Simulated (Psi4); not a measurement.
# Polarizability calculation of S$_{2}$F$_{2}$

The run: polarizability calculation of S$_{2}$F$_{2}$ (Thio-thionyl fluoride), SMILES FS(F)=S. Method and program: BP86/aug-pcseg-2, RKS (Psi4 1.11).

The geometry comes from this level: GFN2-xTB.

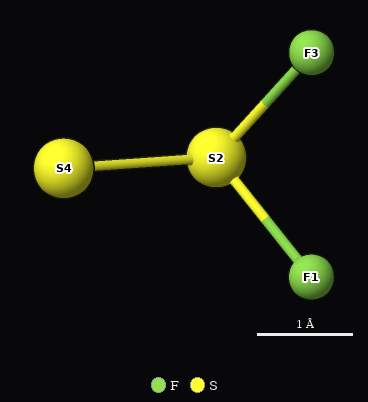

*The structure (ball-and-stick view, seen on its broad side; atoms are numbered from 1 in the order of the input).*

The input (job.py):
```python
import psi4

psi4.set_memory(1600000000)
psi4.set_num_threads(1)
psi4.set_output_file('output.dat', False)

m = psi4.geometry("""
0 1
F      1.44868294     0.64560603     2.33776129
S     -0.97266093    -0.13836575     0.43658343
F      0.62933549    -2.69951156    -0.55098745
S     -1.10537640     2.19225238    -2.22335727
units au
symmetry c1
""")

psi4.set_options({
    'basis': 'aug-pcseg-2',
    'puream': True,
    'scf_type': 'df',
    'dft_radial_points': 99,
    'dft_spherical_points': 590,
})

energy_value = psi4.properties("bp86", properties=['dipole_polarizabilities'])
print(f'total energy {energy_value:.8f} hartree = {energy_value * 27.211386:.5f} eV')
```

Launched with:
```bash
python job.py
```

Log:
```
Psi4 1.11 release

   => Loading Basis Set <=

    Name: AUG-PCSEG-2
    Role: ORBITAL
    Keyword: BASIS

         ---------------------------------------------------------
                                   SCF
                              RKS Reference
                        1 Threads,   1525 MiB Core
         ---------------------------------------------------------

  ==> Geometry <==

    Molecular point group: c1
    Full point group: C1

    Geometry (in Bohr), charge = 0, multiplicity = 1:

       Center              X                  Y                   Z               Mass
    ------------   -----------------  -----------------  -----------------  -----------------
         F            1.713151005637     0.384218584151     2.565157747592    18.998403162730
         S           -0.708192864363    -0.399753195849     0.663979887592    31.972071174400
         F            0.893803555637    -2.960899005849    -0.323590992408    18.998403162730
         S           -0.840908334363     1.930864934151    -1.995960812408    31.972071174400

  Running in c1 symmetry.

  Rotational constants: A =      0.25490  B =      0.12547  C =      0.09594 [cm^-1]
  Rotational constants: A =   7641.56152  B =   3761.62989  C =   2876.15557 [MHz]
  Nuclear repulsion =  233.814951940425146

  Charge       = 0
  Multiplicity = 1
  Electrons    = 50
  Nalpha       = 25
  Nbeta        = 25

  ==> Algorithm <==

  SCF Algorithm Type is DF.
  DIIS enabled.
  MOM disabled.
  Fractional occupation disabled.
  Guess Type is SAD.
  Energy threshold   = 1.00e-06
  Density threshold  = 1.00e-06
  Integral threshold = 1.00e-12

  ==> Primary Basis <==

  Basis Set: AUG-PCSEG-2
    Blend: AUG-PCSEG-2
    Number of shells: 60
    Number of basis functions: 192
    Number of Cartesian functions: 228
    Spherical Harmonics?: true
    Max angular momentum: 3

  ==> DFT Potential <==

   => LibXC <=

    Version 7.1.2

   => Composite Functional: BP86 <=

    BP86 GGA Exchange-Correlation Functional

    Deriv               =              1
    GGA                 =           TRUE
    Meta                =          FALSE

    Exchange Hybrid     =          FALSE
    MP2 Hybrid          =          FALSE

   => Exchange Functionals <=

    1.0000     XC_GGA_X_B88

   => Correlation Functionals <=

    1.0000     XC_GGA_C_P86

   => LibXC Density Thresholds  <==

    XC_GGA_C_P86:  1.00E-15
    XC_GGA_X_B88:  1.00E-15

   => Molecular Quadrature <=

    Radial Scheme          =       TREUTLER
    Pruning Scheme         =           NONE
    Nuclear Scheme         =       TREUTLER

    Blocking Scheme        =         OCTREE
    BS radius alpha        =              1
    Pruning alpha          =              1
    Radial Points          =             99
    Spherical Points       =            590
    Total Points           =         227978
    Total Blocks           =           1741
    Max Points             =            256
    Max Functions          =            189
    Weights Tolerance      =       1.00E-15

   => Loading Basis Set <=

    Name: (AUG-PCSEG-2 AUX)
    Role: JKFIT
    Keyword: DF_BASIS_SCF

  ==> Integral Setup <==

  DFHelper Memory: AOs need 0.120 GiB; user supplied 0.120 GiB.
  SCF_SUBTYPE=INCORE selected. In-core MEM_DF algorithm will be used.
  Using in-core AOs.

  ==> MemDFJK: Density-Fitted J/K Matrices <==

    J tasked:                   Yes
    K tasked:                    No
    wK tasked:                   No
    Memory [MiB]:               123
    Algorithm:                 Core
    Schwarz Cutoff:           1E-12
    Mask sparsity (%):       1.0254
    Fitting Condition:        1E-10

   => Auxiliary Basis Set <=

  Basis Set: (AUG-PCSEG-2 AUX)
    Blend: DEF2-UNIVERSAL-JKFIT
    Number of shells: 126
    Number of basis functions: 410
    Number of Cartesian functions: 496
    Spherical Harmonics?: true
    Max angular momentum: 4

  Cached 50.0% of DFT collocation blocks in 0.519 [GiB].

  Minimum eigenvalue in the overlap matrix is 4.2676552943E-04.
  Reciprocal condition number of the overlap matrix is 5.7406350333E-05.
    Using symmetric orthogonalization.

  ==> Pre-Iterations <==

  SCF Guess: Superposition of Atomic Densities via on-the-fly atomic UHF (no occupation information).

   -------------------------
    Irrep   Nso     Nmo
   -------------------------
     A        192     192
   -------------------------
    Total     192     192
   -------------------------

  ==> Iterations <==

                           Total Energy        Delta E     RMS |[F,P]|

   @DF-RKS iter SAD:  -996.16793037881530   -9.96168e+02   0.00000e+00
   @DF-RKS iter   1:  -996.15086886375695    1.70615e-02   3.14749e-03 DIIS/ADIIS
   @DF-RKS iter   2:  -995.69161994914589    4.59249e-01   6.11625e-03 DIIS/ADIIS
   @DF-RKS iter   3:  -996.21449800997152   -5.22878e-01   1.66306e-03 DIIS/ADIIS
   @DF-RKS iter   4:  -996.25715377841163   -4.26558e-02   1.00489e-03 DIIS/ADIIS
   @DF-RKS iter   5:  -996.27490753380641   -1.77538e-02   3.40590e-04 DIIS/ADIIS
   @DF-RKS iter   6:  -996.27673587859090   -1.82834e-03   6.46692e-05 DIIS
   @DF-RKS iter   7:  -996.27680994731395   -7.40687e-05   1.54111e-05 DIIS
   @DF-RKS iter   8:  -996.27681522871217   -5.28140e-06   4.37981e-06 DIIS
   @DF-RKS iter   9:  -996.27681539172568   -1.63014e-07   3.07671e-06 DIIS
   @DF-RKS iter  10:  -996.27681550739942   -1.15674e-07   5.48595e-07 DIIS
  Energy and wave function converged.

  ==> Post-Iterations <==

   Electrons on quadrature grid:
      Ntotal   =   49.9999988582 ; deviation = -1.142e-06

    Orbital Energies [Eh]
    ---------------------

    Doubly Occupied:

       1A    -88.294509     2A    -88.130466     3A    -24.312865
       4A    -24.312644     5A     -7.863055     6A     -7.722729
       7A     -5.885174     8A     -5.884203     9A     -5.875825
      10A     -5.743897    11A     -5.738680    12A     -5.735900
      13A     -1.145576    14A     -1.104484    15A     -0.803054
      16A     -0.621369    17A     -0.509452    18A     -0.477159
      19A     -0.451036    20A     -0.407483    21A     -0.392898
      22A     -0.375224    23A     -0.332615    24A     -0.294548
      25A     -0.271526

    Virtual:

      26A     -0.139938    27A     -0.101053    28A     -0.050938
      29A      0.000014    30A      0.021771    31A      0.025105
      32A      0.029571    33A      0.042491    34A      0.056287
      35A      0.056483    36A      0.072863    37A      0.079756
      38A      0.112216    39A      0.123378    40A      0.125938
      41A      0.131634    42A      0.134648    43A      0.138062
      44A      0.148662    45A      0.156412    46A      0.156639
      47A      0.181278    48A      0.204097    49A      0.210531
      50A      0.224919    51A      0.230628    52A      0.241777
      53A      0.258796    54A      0.282793    55A      0.308247
      56A      0.339864    57A      0.349512    58A      0.360913
      59A      0.370344    60A      0.375086    61A      0.379950
      62A      0.385871    63A      0.392397    64A      0.405340
      65A      0.410958    66A      0.427597    67A      0.433906
      68A      0.447087    69A      0.449189    70A      0.457756
      71A      0.479881    72A      0.482692    73A      0.485481
      74A      0.508067    75A      0.537282    76A      0.549304
      77A      0.551367    78A      0.552993    79A      0.564171
      80A      0.565543    81A      0.579611    82A      0.597805
      83A      0.645602    84A      0.682896    85A      0.684468
      86A      0.691666    87A      0.722285    88A      0.741877
      89A      0.743156    90A      0.748930    91A      0.753198
      92A      0.768584    93A      0.815738    94A      0.840887
      95A      0.850414    96A      0.895874    97A      0.911631
      98A      0.913998    99A      0.918178   100A      0.943118
     101A      0.961559   102A      0.973932   103A      0.983144
     104A      0.985021   105A      0.993233   106A      1.023854
     107A      1.038729   108A      1.080975   109A      1.106627
     110A      1.110550   111A      1.150621   112A      1.191693
     113A      1.249537   114A      1.254515   115A      1.297930
     116A      1.319839   117A      1.367400   118A      1.375092
     119A      1.679264   120A      1.698239   121A      1.752140
     122A      1.776491   123A      1.827713   124A      1.853173
     125A      1.876321   126A      1.926273   127A      1.926761
     128A      1.929901   129A      1.948887   130A      1.979169
     131A      1.981636   132A      2.038526   133A      2.065764
     134A      2.076904   135A      2.087680   136A      2.118941
     137A      2.124526   138A      2.134314   139A      2.289112
     140A      2.306289   141A      2.313131   142A      2.373964
     143A      2.421749   144A      2.434540   145A      2.519671
     146A      2.535766   147A      2.685864   148A      2.747428
     149A      3.153195   150A      3.169211   151A      3.211709
     152A      3.257257   153A      3.351364   154A      3.359308
     155A      3.380806   156A      3.409862   157A      3.504908
     158A      3.518685   159A      3.586932   160A      3.693868
     161A      3.725837   162A      3.989470   163A      4.233286
     164A      4.365920   165A      4.407847   166A      4.428650
     167A      4.441073   168A      4.443447   169A      4.449184
     170A      4.458646   171A      4.491327   172A      4.522346
     173A      4.541126   174A      4.650936   175A      4.673438
     176A      4.792801   177A      4.907975   178A      4.915998
     179A      5.298240   180A      5.818557   181A      7.535304
     182A      7.560976   183A      7.561225   184A      7.570447
     185A      7.588458   186A      7.633356   187A      7.642652
     188A      7.809409   189A      8.064052   190A      8.366534
     191A     25.048424   192A     26.108379

    Final Occupation by Irrep:
              A
    DOCC [    25 ]
    NA   [    25 ]
    NB   [    25 ]

  @DF-RKS Final Energy:  -996.27681550739942

   => Energetics <=

    Nuclear Repulsion Energy =            233.8149519404251464
    One-Electron Energy =               -1843.3756099543852542
    Two-Electron Energy =                 685.6323932240643444
    DFT Exchange-Correlation Energy =     -72.3485507175035991
    Empirical Dispersion Energy =           0.0000000000000000
    VV10 Nonlocal Energy =                  0.0000000000000000
    Total Energy =                       -996.2768155073994194

Computation Completed

Properties will be evaluated at   0.000000,   0.000000,   0.000000 [a0]

Properties computed using the BP86 density matrix

 Multipole Moments:

 ------------------------------------------------------------------------------------
     Multipole            Electronic (a.u.)      Nuclear  (a.u.)        Total (a.u.)
 ------------------------------------------------------------------------------------

 L = 1.  Multiply by 2.5417464519 to convert [e a0] to [Debye]
 Dipole X            :          0.8055124           -1.3230281           -0.5175157
 Dipole Y            :         -1.1193287            1.3076640            0.1883353
 Dipole Z            :          1.0684370           -1.1375940           -0.0691570
 Magnitude           :                                                    0.5550454

 ------------------------------------------------------------------------------------

         ---------------------------------------------------------
                       CPSCF Linear Response Solver
         ---------------------------------------------------------

   ==> Requested Responses <==

    Dipole polarizabilities

   ==> Coupled-Perturbed RKS Solver <==

    Maxiter             =         100
    Convergence         =   1.000E-06
    Number of equations =           3
   -----------------------------------------------------
     Iter   Residual RMS      Max RMS  Remain  Time [s]
   -----------------------------------------------------
    Guess      4.167e+00    4.545e+00       3         3
        1      1.697e+00    1.719e+00       3         6
        2      6.731e-01    6.936e-01       3         9
        3      3.496e-01    3.552e-01       3        12
        4      1.107e-01    1.125e-01       3        15
        5      4.086e-02    4.699e-02       3        18
        6      1.423e-02    1.606e-02       3        20
        7      2.734e-03    2.867e-03       3        23
        8      5.719e-04    7.227e-04       3        26
        9      1.556e-04    1.956e-04       3        29
       10      3.166e-05    3.821e-05       3        32
       11      5.515e-06    7.124e-06       3        35
       12      1.356e-06    2.087e-06       1        38
       13      8.218e-07    4.861e-07       0        39
   -----------------------------------------------------

    Solver has converged.

   ==> Response Properties <==

    => Dipole polarizabilities <=

              X          Y          Z
    ----- ---------- ---------- ----------
      X     40.25951   -4.41313    5.54588
      Y     -4.41314   51.67358  -10.12653
      Z      5.54588  -10.12653   51.97275

	total time  =         50 seconds =       0.83 minutes
```

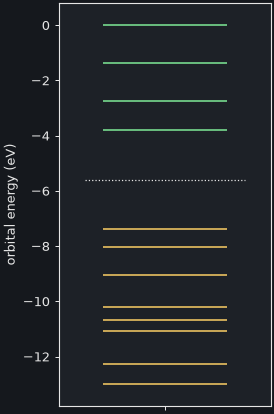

*Orbital energies near the frontier; the dotted line parts filled from empty levels, and levels within 0.02 eV of each other stand side by side.*

Highest filled −7.39 eV, lowest empty −3.81 eV, 3.58 eV apart.

Summary:

```json
{"quantity": "outcome", "value": "converged"}
{"quantity": "total energy", "value": "−996.276816 hartree"}
{"quantity": "basis functions", "value": "192"}
{"quantity": "HOMO", "value": "−7.39 eV"}
{"quantity": "LUMO", "value": "−3.81 eV"}
{"quantity": "dipole moment", "value": "1.41 D"}
{"quantity": "hardware", "value": "1 thread of Intel Xeon (Granite Rapids), 16 GiB of memory available, shared host"}
{"quantity": "wall time", "value": "52 s"}
{"quantity": "peak memory", "value": "0.87 GiB"}
```
